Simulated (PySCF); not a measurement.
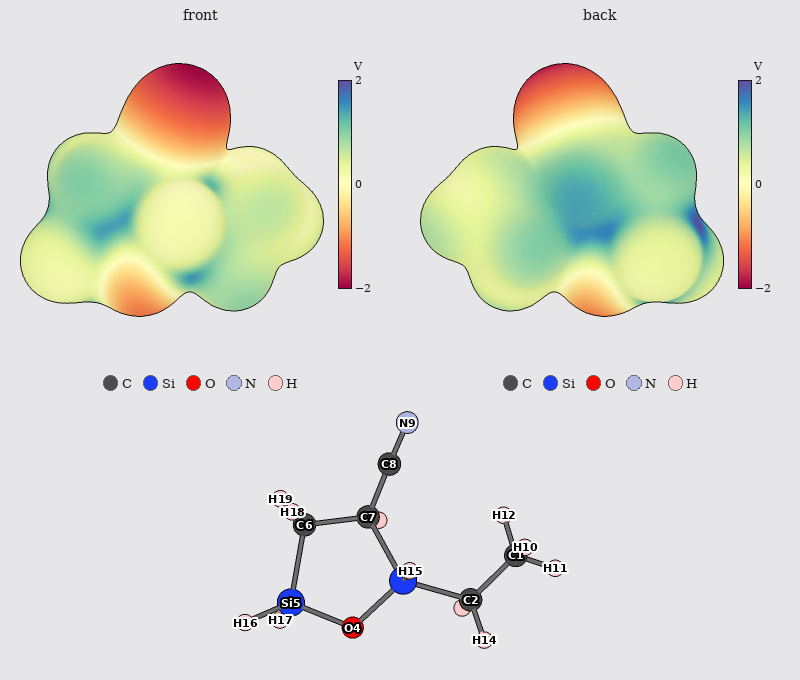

*C$_{5}$H$_{11}$NOSi$_{2}$. The molecular electrostatic potential painted on the density surface at 0.002 e/bohr³, seen from the front and from behind; the colour scale runs from red (negative) to blue (positive). The bare structure is drawn below in the same view.*

Geometry: PBE0-D3(BJ)/def2-SVP.

Theory: PySCF, PBE0/pcSseg-1, SCF density, gas phase, non-relativistic.

```
atom    x (Å)    y (Å)    z (Å)
   C   2.8078   0.6012   0.0739
   C   1.9721  -0.6507  -0.1924
  Si   0.2724  -0.5783   0.5707
   O  -0.6696  -1.9086   0.1748
  Si  -2.2302  -1.5946  -0.3629
   C  -2.2999   0.2836  -0.0932
   C  -0.8412   0.7905  -0.2096
   C  -0.6178   2.1072   0.3496
   N  -0.4147   3.1425   0.8308
   H   2.9493   0.7739   1.1522
   H   3.8079   0.5196  -0.3784
   H   2.3359   1.5081  -0.3358
   H   1.8455  -0.8228  -1.2756
   H   2.4787  -1.5509   0.1968
   H   0.3336  -0.3996   2.0511
   H  -3.2356  -2.3393   0.4453
   H  -2.3606  -1.9795  -1.7993
   H  -2.6756   0.4700   0.9272
   H  -2.9745   0.8155  -0.7824
   H  -0.5466   0.8263  -1.2752
```

Q: Where is the surface potential most negative and most positive?

A: The most negative region (about −1.9 V) lies over N9, the most positive (about +1.8 V) over Si5. N9 is a likely acceptor of a hydrogen bond.

The PBE0/pcSseg-1 NMR shielding run behind this (20 atoms in its input) needed 1.7 min of wall time on one thread of Arm Neoverse N1, with a peak memory of 1 GiB. The host was shared with other jobs.
